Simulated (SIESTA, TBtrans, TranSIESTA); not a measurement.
# Green-function transport: 11 atomic layers of GaAs(001), As-terminated, between Al(100) leads (relaxed at zero bias, lead layers held), part 2 of 4

Aim: how much does the transmission of 11 atomic layers of GaAs(001), As-terminated, between Al(100) leads (relaxed at zero bias, lead layers held) hang on the level of theory, and what does each level cost? The current runs along the third cell vector; the first and last atoms are layers of the leads.

SIESTA 5.4.2, TranSIESTA 5.4.2 and TBtrans 5.4.2; PBE, numerical atomic orbitals (DZP), PseudoDojo norm-conserving files converted to PSML; other levels are named step by step (the session's first sound run).

So far. Step 2 (Relaxing the channel): The path lists 10 of the run's 11 geometries; the energy of the last one is missing from the table. From the first geometry to the last the energy changes by -1.31 eV. Step 3 (One principal layer of the lead): SIESTA lists orbital radii in bohr. The longest on the lead's atoms, 7.97 bohr, is 4.22 Å, so two such orbitals overlap up to 8.43 Å; the nearest atoms of layers two apart are 10.30 Å apart.

### Step 4. The junction at zero bias

This step: PBE, numerical atomic orbitals (DZP), PseudoDojo norm-conserving files converted to PSML; open system by non-equilibrium Green functions (TranSIESTA 5.4.2).

System of this step: 11 atomic layers of GaAs(001), As-terminated, between Al(100) leads as built, then relaxed. The cell holds 37 atoms: 26 Al, 6 As and 5 Ga. Cell: a = 4.040 Å, b = 4.040 Å, c = 41.575 Å, α = 90.0°, β = 90.0°, γ = 90.0°. Regions: left electrode layer, 8 atoms (8 Al); scattering region, 21 atoms (10 Al, 6 As and 5 Ga); right electrode layer, 8 atoms (8 Al). The structure's axis is c.

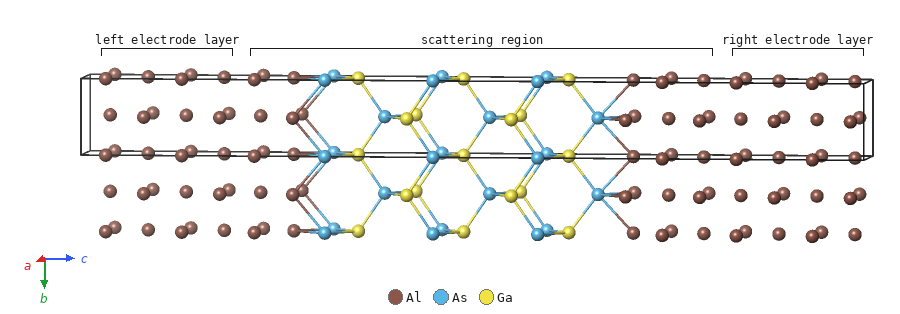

The cell of this step (aluminium brown, arsenic blue, gallium yellow). 1×2×1 cells are drawn. Some periodic images of atoms are drawn too.

Now the junction itself. A periodic cycle gives a start, then the density is found from Green functions with open boundaries, summed on a complex contour that starts below the deepest valence shell.

The input, DEV.fdf:

```
SystemLabel DEV
NumberOfAtoms 37
NumberOfSpecies 3
%block ChemicalSpeciesLabel
  1 13 Al
  2 33 As
  3 31 Ga
%endblock ChemicalSpeciesLabel
LatticeConstant 1.0 Ang
%block LatticeVectors
  4.040000 0.000000 0.000000
  0.000000 4.040000 0.000000
  0.000000 0.000000 41.574798
%endblock LatticeVectors
AtomicCoordinatesFormat Ang
%block AtomicCoordinatesAndAtomicSpecies
  0.000000 0.000000 1.010000 1
  2.020000 2.020000 1.010000 1
  2.020000 0.000000 3.030000 1
  0.000000 2.020000 3.030000 1
  0.000000 0.000000 5.050000 1
  2.020000 2.020000 5.050000 1
  2.020000 0.000000 7.070000 1
  0.000000 2.020000 7.070000 1
  0.000000 0.000000 8.905680 1
  2.020000 2.020000 9.001085 1
  2.020000 -0.000000 10.766076 1
  -0.000000 2.020000 10.946999 1
  0.000002 0.000000 12.643014 2
  2.020001 -0.000000 14.186917 3
  2.020002 2.020001 15.590541 2
  -0.000005 2.020001 17.000628 3
  0.000005 -0.000001 18.391754 2
  2.020001 0.000001 19.777039 3
  2.020001 2.020002 21.164723 2
  0.000001 2.019998 22.553290 3
  -0.000003 0.000002 23.956597 2
  2.020002 -0.000001 25.367189 3
  2.020003 2.019998 26.918635 2
  2.020000 -0.000000 28.796144 1
  0.000000 2.020000 28.616652 1
  0.000000 0.000000 30.570980 1
  2.020000 2.020000 30.670156 1
  2.020000 0.000000 32.539417 1
  0.000000 2.020000 32.554793 1
  0.000000 0.000000 34.504798 1
  2.020000 2.020000 34.504798 1
  2.020000 0.000000 36.524798 1
  0.000000 2.020000 36.524798 1
  0.000000 0.000000 38.544798 1
  2.020000 2.020000 38.544798 1
  2.020000 0.000000 40.564798 1
  0.000000 2.020000 40.564798 1
%endblock AtomicCoordinatesAndAtomicSpecies
XC.Functional GGA
XC.Authors PBE
PAO.BasisSize DZP
PAO.EnergyShift 0.01 Ry
PAO.SplitNorm 0.15
Mesh.Cutoff 250 Ry
ElectronicTemperature 300 K
Spin non-polarized
MaxSCFIterations 200
SCF.MustConverge true
SCF.DM.Tolerance 0.002
SCF.H.Tolerance 0.03 eV
TS.SCF.DM.Tolerance 0.0001
TS.SCF.H.Tolerance 2.205e-04 Ry
SCF.Mixer.Method Pulay
SCF.Mixer.Weight 0.05
SCF.Mixer.History 10
WriteMullikenPop 1
%block kgrid.MonkhorstPack
  6 0 0 0.0
  0 6 0 0.0
  0 0 2 0.0
%endblock kgrid.MonkhorstPack
%block TS.Elecs
  Left
  Right
%endblock TS.Elecs
%block TS.Elec.Left
  HS ELEC.TSHS
  DM-init bulk
  chemical-potential Left
  semi-inf-direction -A3
  electrode-position 1
  bulk true
  Eta 0.0001 eV
  Out-of-core true
  tbt.Out-of-core false
%endblock TS.Elec.Left
%block TS.Elec.Right
  HS ELEC.TSHS
  DM-init bulk
  chemical-potential Right
  semi-inf-direction +A3
  electrode-position end -1
  bulk true
  Eta 0.0001 eV
  Out-of-core true
  tbt.Out-of-core false
%endblock TS.Elec.Right
%block TS.ChemPots
  Left
  Right
%endblock TS.ChemPots
%block TS.ChemPot.Left
  mu V/2
  contour.eq
    begin
      C-Left
      T-Left
    end
%endblock TS.ChemPot.Left
%block TS.Contour.C-Left
  part circle
  from -60.0 eV + V/2 to -10 kT + V/2
  points 40
  method g-legendre
%endblock TS.Contour.C-Left
%block TS.Contour.T-Left
  part tail
  from prev to inf
  points 10
  method g-fermi
%endblock TS.Contour.T-Left
%block TS.ChemPot.Right
  mu -V/2
  contour.eq
    begin
      C-Right
      T-Right
    end
%endblock TS.ChemPot.Right
%block TS.Contour.C-Right
  part circle
  from -60.0 eV - V/2 to -10 kT - V/2
  points 40
  method g-legendre
%endblock TS.Contour.C-Right
%block TS.Contour.T-Right
  part tail
  from prev to inf
  points 10
  method g-fermi
%endblock TS.Contour.T-Right
TS.Elecs.Neglect.Principal true
TS.Contours.Eq.Pole 2.5 eV
%block TS.Contours.nEq
  neq
%endblock TS.Contours.nEq
%block TS.Contour.nEq.neq
  part line
  from -|V|/2 - 5 kT to |V|/2 + 5 kT
  delta 0.02 eV
  method mid-rule
%endblock TS.Contour.nEq.neq
Diag.ParallelOverK true
SaveElectrostaticPotential true
DM.UseSaveDM true
SolutionMethod transiesta
TS.Voltage 0 eV
TS.SCF.dQ.Converge false
TS.Contours.nEq.Eta 0.005 eV
```

Run with:

```console
OMP_NUM_THREADS=1 mpirun -n 4 siesta DEV.fdf > dzp.scf0.out
```

The program printed:

```text
[set-up: chosen lines alone; mixer, timer, moment and ruler lines and repeats of a warning are left out throughout]
                           *  WELCOME TO SIESTA  *
reinit: Reading from file DEV.fdf
reinit: System Label: DEV
Semicore shell(s) with 10 electrons included in the valence for As
Semicore shell(s) with 10 electrons included in the valence for Ga
# WARNING: This information might be incomplete!
siesta: System type = bulk
initatomlists: Number of atoms, orbitals, and projectors:     37   536   666
redata: Spin configuration                          = none
redata: Mesh Cutoff                                 =   250.0000 Ry
redata: Max. number of SCF Iter                     =      200
Total number of electrons:   233.000000
siesta: k-grid: Number of k-points = 46
Electrode: Left has very few k-points in the semi-infinite direction, at least 20 is recommended.
ts: Voltage                                         =    0.0000 Volts
ts: Electronic temperature                          =  300.000000 K
ts: Solution method                                 =    BTD
ts:           >> Electrodes <<
ts: >> Left
ts:   Semi-infinite direction for electrode         = negative wrt. E3
ts:   Chemical shift                                =    0.000000 eV
ts:   Electronic temperature                        =  300.000000 K
ts:   Bulk H, S in electrode region                 =    T
ts: >> Right
ts:   Semi-infinite direction for electrode         = positive wrt. E3
ts:   Chemical shift                                =    0.000000 eV
ts:   Electronic temperature                        =  300.000000 K
ts:   Bulk H, S in electrode region                 =    T
ts:            >> Residual contour <<
ts:    Number of poles                              =   16
ts:          >> Equilibrium contour <<
 Left principal cell is perfect!
 Right principal cell is perfect!
Attempting to read DM, EDM from TSDE file... Failed...
Attempting to read DM from file... Failed...
transiesta: Initialization run using siesta
InitMesh: MESH = 40 x 40 x 400 = 640000
InitMesh: Mesh cutoff (required, used) =   250.000   255.836 Ry
[...]
iscf     Eharris(eV)        E_KS(eV)     FreeEng(eV)     dDmax    Ef(eV) dHmax(eV)
   scf:    1   -29065.483953   -29280.648020   -29280.672931  1.753285 -4.418836106.539740
   scf:    2   -24430.856696   -27902.252937   -27902.286918  0.747714 -6.377665503.475614
   scf:    3   -29245.161657   -29346.295471   -29346.316508  0.672380 -4.536872 23.953573
   scf:    4   -29338.950154   -29345.213027   -29345.235104  0.038832 -4.589839 23.582481
   scf:    5   -29348.454581   -29348.509261   -29348.530923  0.020745 -4.606275 14.376726
   scf:    6   -29349.926535   -29349.417271   -29349.440251  0.013489 -4.685832  6.033984
   scf:    7   -29349.661242   -29349.616911   -29349.640935  0.011675 -4.719803  1.688103
   scf:    8   -29349.892633   -29349.765272   -29349.789544  0.019293 -4.735078  1.171640
   scf:    9   -29349.875337   -29349.840351   -29349.864703  0.022699 -4.750400  2.799915
   scf:   10   -29349.578968   -29349.818868   -29349.843873  0.033234 -4.847997  3.831399
   scf:   11   -29349.484926   -29349.837963   -29349.862812  0.018949 -4.821171  4.250736
   scf:   12   -29349.958241   -29349.927044   -29349.952136  0.005521 -4.848401  1.074684
[... 69 further cycles ...]
ts-scf:   63   -29867.950182   -29867.612623   -29867.612623  0.004911 -4.887899  0.327488
ts-q:         D        E1        C1        E2        C2         dQ
ts-q:   183.235    21.608     1.903    21.608     2.241 -0.137E-01
ts-scf:   64   -29867.496869   -29867.557068   -29867.557068  0.001082 -4.887899  0.149304
ts-q:   183.235    21.608     1.899    21.608     2.240 -0.176E-01
ts-scf:   65   -29867.477696   -29867.518835   -29867.518835  0.001517 -4.887899  0.064513
ts-q:   183.234    21.608     1.896    21.608     2.240 -0.223E-01
ts-scf:   66   -29867.427769   -29867.475102   -29867.475102  0.001236 -4.887899  0.092918
ts-q:   183.236    21.608     1.897    21.608     2.240 -0.197E-01
ts-scf:   67   -29867.533630   -29867.503540   -29867.503540  0.000899 -4.887899  0.018465
ts-q:   183.236    21.608     1.897    21.608     2.240 -0.196E-01
ts-scf:   68   -29867.506650   -29867.505038   -29867.505038  0.000128 -4.887899  0.002935
ts-q:   183.236    21.608     1.897    21.608     2.240 -0.195E-01
ts-scf:   69   -29867.507267   -29867.506138   -29867.506138  0.000178 -4.887899  0.003430
ts-q:   183.236    21.608     1.897    21.608     2.240 -0.195E-01
ts-scf:   70   -29867.506868   -29867.506492   -29867.506492  0.000139 -4.887899  0.003823
ts-q:   183.236    21.608     1.897    21.608     2.240 -0.192E-01
ts-scf:   71   -29867.513113   -29867.509695   -29867.509695  0.000103 -4.887899  0.005741
ts-q:   183.236    21.608     1.897    21.608     2.240 -0.194E-01
ts-scf:   72   -29867.505452   -29867.507639   -29867.507639  0.000048 -4.887899  0.004610
ts-q:   183.235    21.608     1.897    21.608     2.240 -0.194E-01
ts-scf:   73   -29867.505885   -29867.506786   -29867.506786  0.000085 -4.887899  0.003696
ts-q:   183.235    21.608     1.897    21.608     2.240 -0.195E-01
ts-scf:   74   -29867.505236   -29867.506040   -29867.506040  0.000055 -4.887899  0.001647
SCF Convergence by DM+H criterion
max |DM_out - DM_in|         :     0.0000545392
max |H_out - H_in|      (eV) :     0.0016468870
     Q(TS) - Q(dev)          :    -0.0195135377
SCF cycle converged after 74 iterations
[...]
siesta: E_KS(eV) =           -29352.1514
[...]
Max    0.847832    constrained
[...]
Max    0.847832    constrained
[...]
transiesta: Charge distribution, target =    233.00000
Total charge                  [Q]  :    232.98049
Device                        [D]  :    183.23543
Left                          [E1] :    21.60762
Left                 / device [C1] :     1.89721
Right                         [E2] :    21.60762
Right                / device [C2] :     2.24023
Other                         [O]  :      2.39238
Excess charge                [dQ]  : -1.95135E-02
[...]
siesta: Final energy (eV):
siesta:  Band Struct. =   -4673.532399
siesta:       Kinetic =   21610.712961
siesta:       Hartree =   96204.659004
siesta:         Edftu =       0.000000
siesta:       Eso     =       0.000000
siesta:    Ext. field =       0.000000
siesta:         Exch. =   -7042.954727
siesta:         Corr. =    -460.520434
siesta:     Bulk bias =       0.000000
siesta:   Exch.-corr. =   -7503.475160
siesta:  Ion-electron = -213459.801504
siesta:       Ion-ion =   73795.753318
siesta:       Ekinion =       0.000000
siesta: D3 dispersion =       0.000000
siesta:         Total =  -29352.151382
ts:         E-dN  =       0.000000
ts:     Band Stru =   -4249.890819
ts:       Kinetic =   21255.731916
ts:      Ion-elec = -213620.175117
ts:         Total =  -29867.506040
siesta:         Fermi =      -4.887899
[...]
WARNING: BASIS_ENTHALPY and BASIS_HARRIS_ENTHALPY files are deprecated. They will be removed in future releases.
[...]
Job completed
Job completed
```

Wall time 19 min (4 MPI ranks of Arm Neoverse V1, shared host); peak memory 1.8 GiB.

This step gave:

| Item | Value |
| --- | --- |
| orbitals | 536 |
| excess charge of the open region | -0.0195 e |

The open region is not held to a fixed charge; it ends 0.019 electron under neutrality, which is small.

### Step 5. Transmission at zero bias

This step: PBE, numerical atomic orbitals (DZP), PseudoDojo norm-conserving files converted to PSML; open system by non-equilibrium Green functions (TBtrans 5.4.2).

T(E) comes from the Green function of the saved Hamiltonian with both leads attached, energy by energy.

The input, TBT.fdf:

```
TS.Voltage 0 eV
%block TBT.k
  12 0 0 0.0
  0 12 0 0.0
  0 0 1 0.0
%endblock TBT.k
%block TBT.Contour.line
  from -0.62 eV to 0.62 eV
  delta 0.04 eV
  method mid-rule
%endblock TBT.Contour.line
TBT.T.Bulk true
TBT.DOS.Gf true
TBT.T.Eig 0
TBT.Elecs.Eta 0.0001 eV
%include DEV.fdf
```

Run with:

```console
OMP_NUM_THREADS=1 mpirun -n 4 tbtrans TBT.fdf > dzp.tbt0.out
```

The program printed:

```text
[set-up: chosen lines alone; mixer, timer, moment and ruler lines and repeats of a warning are left out throughout]
                           *  WELCOME TO TBtrans  *
reinit: Reading from file TBT.fdf
reinit: System Label: DEV
tbt: Number of transport k-points = 74
tbt: Electronic temperature (reference)             =  300.0000 K
tbt: No applied bias
tbt:           >> Electrodes <<
tbt: >> Left
tbt:   Chemical shift                               =    0.000000 eV
tbt:   Electronic temperature                       =  300.000000 K
tbt:   Electrode self-energy imaginary Eta          =  0.1000E-03 eV
tbt: >> Right
tbt:   Chemical shift                               =    0.000000 eV
tbt:   Electronic temperature                       =  300.000000 K
tbt:   Electrode self-energy imaginary Eta          =  0.1000E-03 eV
ts:              >> TBtrans contour <<
 Left principal cell is perfect!
 Right principal cell is perfect!
Region (21): [A]-device
  [ 9 -- 29 ]
  [ 1 -- 8 ]
  [ 9 -- 14 ]
  [ 30 -- 37 ]
  [ 23 -- 29 ]
Region (4): [TRI] device region
tbt: [memory] sum of electrode and sparse: 25.405 MB
tbt: Estimated file size of DEV.TBT.nc: 4.725 MB
[...]
Currents (ensure entire Fermi function window):
Left -> Right, V [V] / I [A]:  0.00000     V /  0.00000     A
Left -> Right, V [V] / P [W]:  0.00000     V /  0.00000     W
```

The job ended after 87 s (4 MPI ranks; peak memory 0.27 GiB).

This step gave:

- transmission at the Fermi level: 0.03579
- open channels of the lead: 3.173
- conductance: 0.03742 G₀
- conductance per area: 1.78e13 S/m²

One spin. The transmission by energy, zero at the Fermi level:

| energy (eV) | transmission |
| --- | --- |
| -0.600 | 0.0200 |
| -0.520 | 0.0174 |
| -0.400 | 0.0256 |
| -0.320 | 0.0329 |
| -0.240 | 0.0512 |
| -0.160 | 0.0636 |
| -0.120 | 0.0451 |
| -0.040 | 0.0381 |
| 0.000 | 0.0358 |
| 0.040 | 0.0351 |
| 0.120 | 0.0426 |
| 0.240 | 0.0495 |
| 0.320 | 0.0555 |
| 0.360 | 0.0685 |
| 0.400 | 0.0655 |
| 0.520 | 0.0581 |
| 0.600 | 0.0670 |

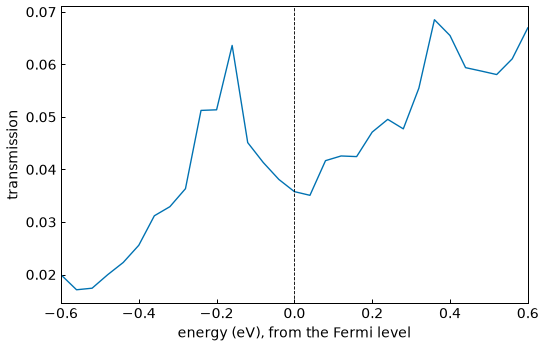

Transmission against energy.

At the mean Fermi level; k in fractions of b1, b2. Transmission by k, the first 40 of 74 rows:

| k1 | k2 | weight | t |
| --- | --- | --- | --- |
| -0.4167 | 0 | 0.01389 | 0.01829 |
| -0.3333 | 0 | 0.01389 | 0.167 |
| -0.25 | 0 | 0.01389 | 0.1245 |
| -0.1667 | 0 | 0.01389 | 0.08076 |
| -0.08333 | 0 | 0.01389 | 0.4493 |
| 0 | 0 | 0.006944 | 0.5668 |
| 0.5 | 0 | 0.006944 | 3.01e-5 |
| -0.4167 | 0.08333 | 0.01389 | 0.001388 |
| -0.3333 | 0.08333 | 0.01389 | 0.04127 |
| -0.25 | 0.08333 | 0.01389 | 0.003933 |
| -0.1667 | 0.08333 | 0.01389 | 0.00336 |
| -0.08333 | 0.08333 | 0.01389 | 0.03755 |
| 0 | 0.08333 | 0.01389 | 0.4984 |
| 0.08333 | 0.08333 | 0.01389 | 0.03755 |
| 0.1667 | 0.08333 | 0.01389 | 0.00336 |
| 0.25 | 0.08333 | 0.01389 | 0.003933 |
| 0.3333 | 0.08333 | 0.01389 | 0.04127 |
| 0.4167 | 0.08333 | 0.01389 | 0.001388 |
| 0.5 | 0.08333 | 0.01389 | 1.45e-4 |
| -0.4167 | 0.1667 | 0.01389 | 7.85e-4 |
| -0.3333 | 0.1667 | 0.01389 | 0.001764 |
| -0.25 | 0.1667 | 0.01389 | 0.005082 |
| -0.1667 | 0.1667 | 0.01389 | 0.008448 |
| -0.08333 | 0.1667 | 0.01389 | 0.004 |
| 0 | 0.1667 | 0.01389 | 0.09256 |
| 0.08333 | 0.1667 | 0.01389 | 0.004 |
| 0.1667 | 0.1667 | 0.01389 | 0.008448 |
| 0.25 | 0.1667 | 0.01389 | 0.005082 |
| 0.3333 | 0.1667 | 0.01389 | 0.001764 |
| 0.4167 | 0.1667 | 0.01389 | 7.85e-4 |
| 0.5 | 0.1667 | 0.01389 | 0.001875 |
| -0.4167 | 0.25 | 0.01389 | 7.99e-4 |
| -0.3333 | 0.25 | 0.01389 | 0.007553 |
| -0.25 | 0.25 | 0.01389 | 0.003795 |
| -0.1667 | 0.25 | 0.01389 | 0.005314 |
| -0.08333 | 0.25 | 0.01389 | 0.003281 |
| 0 | 0.25 | 0.01389 | 0.1462 |
| 0.08333 | 0.25 | 0.01389 | 0.003281 |
| 0.1667 | 0.25 | 0.01389 | 0.005314 |
| 0.25 | 0.25 | 0.01389 | 0.003795 |

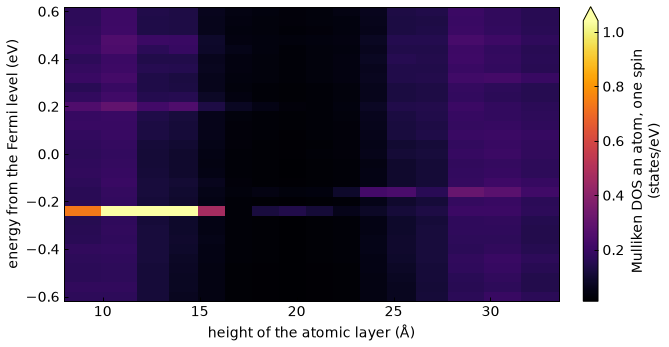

Mulliken DOS an atom, one spin over height of the atomic layer and energy from the Fermi level.

One spin. Open channels of the lead against energy, zero at the Fermi level:

| energy (eV) | open channels of the lead |
| --- | --- |
| -0.600 | 3.06 |
| -0.480 | 3.01 |
| -0.320 | 3.14 |
| -0.200 | 3.26 |
| -0.080 | 3.31 |
| 0.000 | 3.17 |
| 0.080 | 3.23 |
| 0.200 | 3.13 |
| 0.320 | 3.35 |
| 0.480 | 3.33 |
| 0.600 | 3.66 |

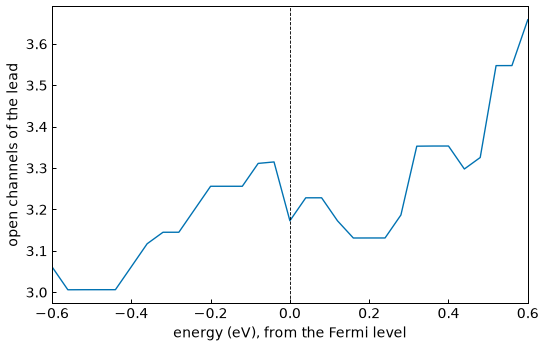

Open channels of the lead against energy.

One spin; device region. Table of density of states, device by energy, zero at the Fermi level; read off at these points:

| energy (eV) | density of states, device (states/eV) |
| --- | --- |
| -0.600 | 2.28 |
| -0.520 | 2.19 |
| -0.400 | 2.36 |
| -0.320 | 2.27 |
| -0.240 | 9.17 |
| -0.160 | 3.44 |
| -0.120 | 2.57 |
| -0.040 | 2.39 |
| 0.000 | 2.50 |
| 0.040 | 2.47 |
| 0.120 | 2.61 |
| 0.200 | 3.38 |
| 0.240 | 2.64 |
| 0.320 | 2.96 |
| 0.400 | 2.75 |
| 0.480 | 3.15 |
| 0.520 | 2.69 |
| 0.600 | 2.71 |

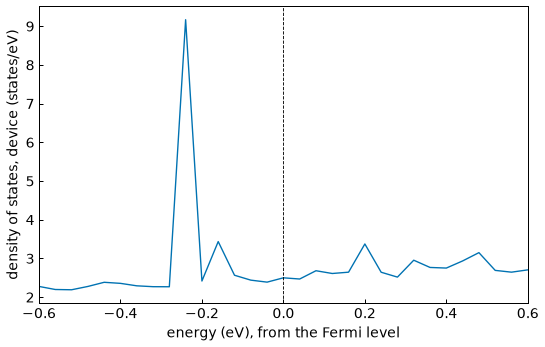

Density of states, device, plotted against energy.

The conductance is 0.0374 G0. By hand: With G0 = 2e²/h = 77.48 µS, G = 0.0374 × 77.48 µS = 2.90 µS, a resistance of 345 kΩ a cell. Per area that is a resistance of 0.0563 Ω µm². The largest transmission lies at normal incidence, 0.57.

### Step 6. Self-consistent junction, 0 V, case periodic cell

This step: PBE, numerical atomic orbitals (DZP), PseudoDojo norm-conserving files converted to PSML; periodic run of the junction (SIESTA 5.4.2).

Changed here: periodic cell. A periodic run needs no contour and no self-energies in its cycle; at zero bias it agrees with the open one where the leads screen well.

DEV.fdf, as its differences from that of step 4:

```diff
@@ -64,6 +64,4 @@
 SCF.MustConverge true
-SCF.DM.Tolerance 0.002
-SCF.H.Tolerance 0.03 eV
-TS.SCF.DM.Tolerance 0.0001
-TS.SCF.H.Tolerance 2.205e-04 Ry
+SCF.DM.Tolerance 0.0001
+SCF.H.Tolerance 0.001 eV
 SCF.Mixer.Method Pulay
@@ -161,5 +159,3 @@
 DM.UseSaveDM true
-SolutionMethod transiesta
-TS.Voltage 0 eV
-TS.SCF.dQ.Converge false
-TS.Contours.nEq.Eta 0.005 eV
+SolutionMethod diagon
+TS.HS.Save true
```

Run with:

```console
OMP_NUM_THREADS=1 mpirun -n 4 siesta DEV.fdf > periodic.scf0.out
```

The program printed:

```text
[...]
initatomlists: Number of atoms, orbitals, and projectors:     37   536   666
siesta: k-grid: Number of k-points = 46
Attempting to read DM from file... Failed...
InitMesh: MESH = 40 x 40 x 400 = 640000
[...]
iscf     Eharris(eV)        E_KS(eV)     FreeEng(eV)     dDmax    Ef(eV) dHmax(eV)
[...]
scf:   25   -29349.935088   -29349.935087   -29349.960168  0.000116 -4.177190  0.001014
   scf:   26   -29349.935087   -29349.935087   -29349.960168  0.000027 -4.177150  0.001117
   scf:   27   -29349.935087   -29349.935087   -29349.960168  0.000018 -4.177117  0.001103
   scf:   28   -29349.935087   -29349.935087   -29349.960168  0.000017 -4.177086  0.000612
[...]
SCF Convergence by DM+H criterion
max |DM_out - DM_in|         :     0.0000173554
max |H_out - H_in|      (eV) :     0.0006121814
SCF cycle converged after 28 iterations
siesta:         Total =  -29349.935087
siesta:         Fermi =      -4.177086
Job completed
```

The job ended after 5 min (4 MPI ranks; peak memory 1.8 GiB).

Counted from each run's Fermi level, the end layer's on-site energies lie 0.065 eV from those of the bulk electrode, a step that scatters a little.

(Continued in part 3 of 4.)

[Logs are printed without paths, hosts, clocks, repeated set-up lines and the standing remarks that a program may print on its own settings, such as how far it seeks lower states.]

[Hosts, paths, dates, database ids (printed as entryN), source tags and the programs' standing remarks are cut or masked in the printed files.]

[The hand estimate by Mott's formula is printed only where it lies within 25 % of the full integral.]
